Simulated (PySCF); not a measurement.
## NMR shielding calculation, with input and output: C4H6GeSi

The run: NMR shielding calculation of C4H6GeSi. Method and program: GIAO PBE0/pcSseg-1 NMR shielding, non-relativistic, gas phase (PySCF 2.14.0).

The geometry comes from this level: GFN2-xTB, MD frame at 250 fs, 300 K. It belongs to a series of runs on one base structure; here: MD frame at 250 fs, 300 K. Figures and captions count atoms from 1; the log counts them from 0 in places.

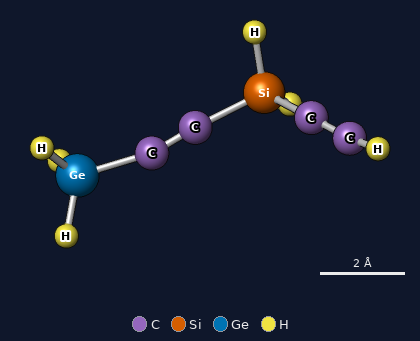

Fig. 1: The structure (ball-and-stick view, seen at a tilt). Sticks mark near contacts. Bond lengths as drawn: C–C 1.20 to 1.22 Å, C–Ge 1.90 Å, C–H 1.04 Å, C–Si 1.78 to 1.85 Å, Ge–H 1.45 to 1.51 Å and H–Si 1.48 to 1.51 Å.

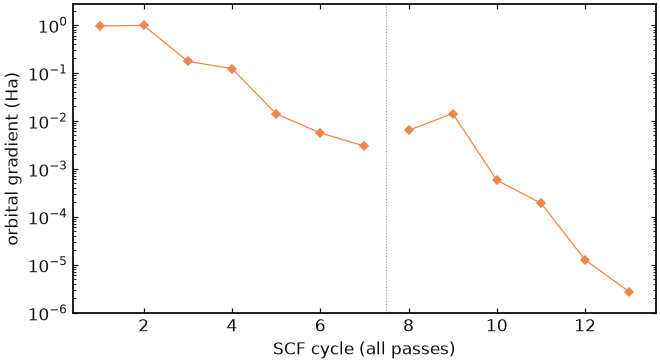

Fig. 2: Convergence of the self-consistent field: orbital gradient against the SCF cycle. The dotted line marks the change from a coarse to the final integration grid. The first 7 cycles use a coarse grid, the final grid takes over at cycle 8, and the field converges after 13 cycles in all.

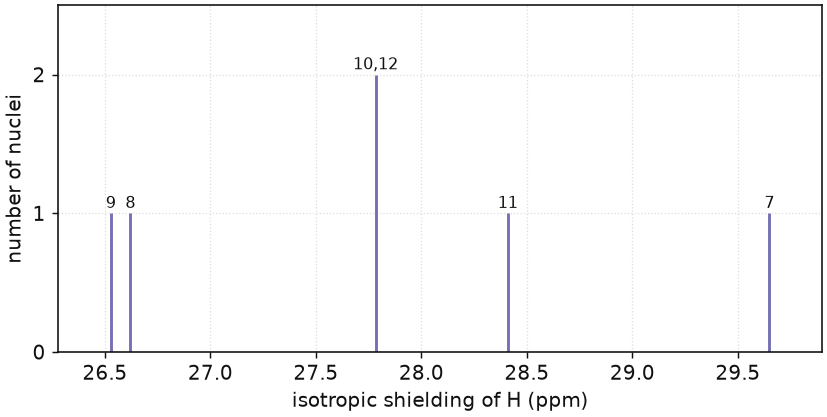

Fig. 3: Isotropic shieldings of the hydrogen nuclei in this fixed geometry, labelled by atom number; shielding grows to the right, so chemical shift grows to the left. The least shielded is H9 (26.5 ppm), the most shielded H7 (29.6 ppm).

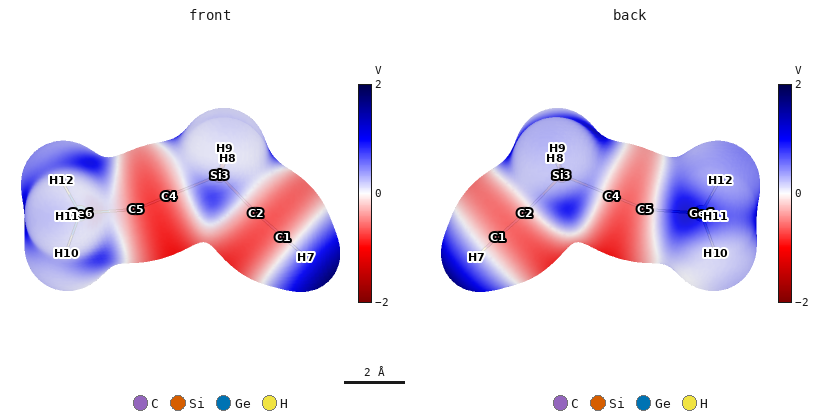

Fig. 4: The electrostatic potential painted on the density surface at 0.002 e/bohr³, seen face on and from behind; the colour scale runs from red (negative) to blue (positive). A positive charge is drawn to the negative regions and a negative charge to the positive ones. Its dipole moment is 0.43 D.

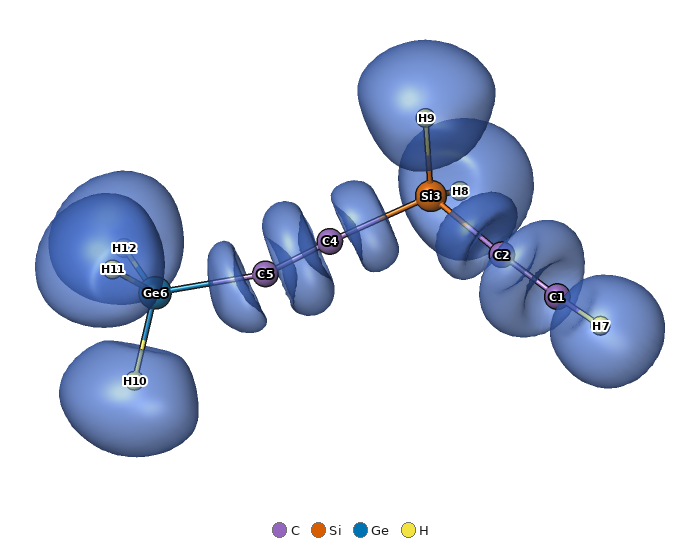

Fig. 5: Isosurface of the electron localisation function at 0.75 (blue), seen at a tilt. Core shells and regions of very low density are left out. Profiles from the grid: C–C (1.20 Å): the ELF peaks at about 0.85 between the atoms (a double or triple bond).

The input that produced these results follows, with the program's output.

## Input file
```
{"job": {"kind": "nmr", "xc": "PBE0", "basis": "pcSseg-1", "pop": false}, "charge": 0, "multiplicity": 1}
C     -3.725000    -0.946500     0.904800
C     -2.868700    -0.122200     0.632500
Si    -1.624800     1.154700     0.623900
C      0.006200     0.491700     0.052000
C      1.091000     0.044800    -0.214400
Ge     2.942300    -0.058700    -0.625800
H     -4.512300    -1.630200     0.853800
H     -1.528100     1.678500     2.005000
H     -2.072300     2.134000    -0.428700
H      3.543300    -1.401200    -0.297300
H      3.038700    -0.064200    -2.076900
H      3.729700     1.056500    -0.059900
```

The first line tells a small driver script what to run in PySCF; the rest is the geometry in Å.

Run as:
```bash
OMP_NUM_THREADS=1 python <driver script> task.json out
```

## Output
```
coarse grid: 49384 points
cycle   1  E = -2521.4686272001  dE = -8.088e-02  |g| = 9.542e-01  |ddm| = 3.528e+00
cycle   2  E = -2521.4381538659  dE =  3.047e-02  |g| = 9.772e-01  |ddm| = 1.278e+00
cycle   3  E = -2521.5522666558  dE = -1.141e-01  |g| = 1.739e-01  |ddm| = 7.528e-01
cycle   4  E = -2521.5559638645  dE = -3.697e-03  |g| = 1.230e-01  |ddm| = 1.920e-01
cycle   5  E = -2521.5597167622  dE = -3.753e-03  |g| = 1.397e-02  |ddm| = 8.617e-02
cycle   6  E = -2521.5597612447  dE = -4.448e-05  |g| = 5.607e-03  |ddm| = 1.726e-02
cycle   7  E = -2521.5597671964  dE = -5.952e-06  |g| = 2.971e-03  |ddm| = 5.458e-03
final grid: 102032 points
cycle   8  E = -2521.5597375103  dE =  7.966e-06  |g| = 6.344e-03  |ddm| = 6.400e-03
cycle   9  E = -2521.5596964702  dE =  4.104e-05  |g| = 1.421e-02  |ddm| = 1.372e-02
cycle  10  E = -2521.5597476532  dE = -5.118e-05  |g| = 5.771e-04  |ddm| = 9.448e-03
cycle  11  E = -2521.5597477328  dE = -7.959e-08  |g| = 1.918e-04  |ddm| = 5.699e-04
cycle  12  E = -2521.5597477426  dE = -9.785e-09  |g| = 1.260e-05  |ddm| = 1.423e-04
cycle  13  E = -2521.5597477426  dE = -3.183e-11  |g| = 2.717e-06  |ddm| = 1.498e-05
converged SCF energy = -2521.5597477426

GIAO shielding tensors (ppm)
atom      isotropic    diamagn.    paramagn.     s11        s22        s33       span
  0 C       75.096     262.983    -187.887    -11.132     -6.851    243.271    254.403
  1 C       97.642     258.963    -161.321     -0.830      3.355    290.399    291.229
  2 Si     447.749     881.140    -433.391    436.673    445.433    461.139     24.466
  3 C       70.424     263.227    -192.803    -34.872    -24.241    270.386    305.258
  4 C       74.473     271.450    -196.977    -26.127    -15.694    265.240    291.367
  5 Ge    1616.270    2753.624   -1137.354   1543.464   1599.126   1706.221    162.757
  6 H       29.650      32.801      -3.151     24.605     25.013     39.332     14.727
  7 H       26.621      27.442      -0.821     22.936     25.632     31.294      8.358
  8 H       26.528      26.857      -0.329     22.958     25.594     31.032      8.074
  9 H       27.768      27.807      -0.039     21.072     22.708     39.524     18.451
 10 H       28.410      28.855      -0.445     21.069     23.491     40.669     19.600
 11 H       27.798      27.796       0.002     20.737     23.012     39.645     18.908
```

## Results in brief

- outcome: converged
- total energy: −2521.559748 hartree
- HOMO: −8.11 eV
- LUMO: −0.76 eV
- dipole moment: 0.43 D
- isotropic shielding, C: 70.4 to 97.6 ppm
- isotropic shielding, Si: 447.7 ppm
- isotropic shielding, Ge: 1616.3 ppm
- isotropic shielding, H: 26.5 to 29.6 ppm
- hardware: 1 CPU thread, shared host
- wall time: 68 s
- peak memory: 0.74 GiB

## Notes

Spin–orbit coupling is left out, which matters for the heavy atoms.

Hardware: one thread of Intel Xeon at 2.5 GHz. The machine was shared with other jobs.
